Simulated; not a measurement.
**GaAsNH₅: single-point calculation**

- system: GaAsNH₅, multiplicity 2, SMILES [NH2][GaH][AsH2]
- method: UKS r2SCAN50-d4/def2-TZVP

The geometry comes from this level: PBE0-D4/def2-TZVP.

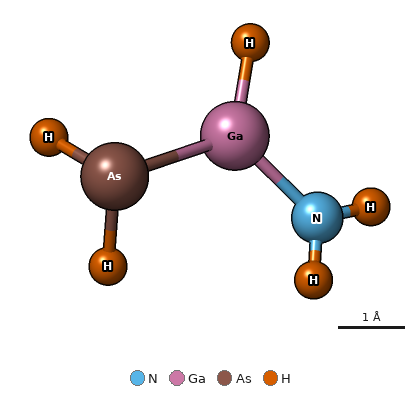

Figure 1. The structure as given in the input (ball-and-stick view, seen at a tilt). Sticks mark near contacts.

**Input file**
```yaml
crystal:
  periodic: [false, false, false]
  atoms:
    - {symbol: N, position_ang: [-1.219496, 0.782652, -0.786440]}
    - {symbol: Ga, position_ang: [0.315121, 0.675282, 0.176346]}
    - {symbol: As, position_ang: [1.545684, -1.401643, 0.081827]}
    - {symbol: H, position_ang: [-1.628641, 0.012588, -1.287254]}
    - {symbol: H, position_ang: [-1.785695, 1.612309, -0.843316]}
    - {symbol: H, position_ang: [0.790777, 1.966069, 0.921505]}
    - {symbol: H, position_ang: [1.713702, -1.418770, 1.594849]}
    - {symbol: H, position_ang: [0.268547, -2.228477, 0.142483]}
basis:
  gaussian: {orbitals: def2-TZVP, final_grid: {core_spheres: 20, valence_spheres: 16, degree: 47}, nuclear_model: gaussian}
magnetization: {spin_polarized: true, initial_magnetization: 1}
hamiltonian: {xc: {name: r2SCAN50}, dispersion: d4}
output: {forces: true}
```

Launched with:
```bash
dft run in.yaml --threads 4 --pin off --events-out ev --progress --plain --max-ram 10444MiB
```

**Output**
```
Error: a molecule whose nuclei and cores have a total charge of 76 cannot have a net charge of 0 together with 1 unpaired electrons
```

**What the run reported**

| quantity | value |
| --- | --- |
| outcome | refused by the program |
| hardware | 4 threads of Intel Xeon, 15 GiB of memory available, shared host |

**Diagnosis**

This input holds a deliberate fault: the charge and multiplicity don't fit the number of electrons. The program refused the input: “a molecule whose nuclei and cores have a total charge of 76 cannot have a net charge of 0 together with 1 unpaired electrons”

Time and hardware: the run behind this (8 atoms in its input) lasted 0.05 s of wall time on 4 threads of Intel Xeon 6975P-C. The machine was shared, and the program was a development build.
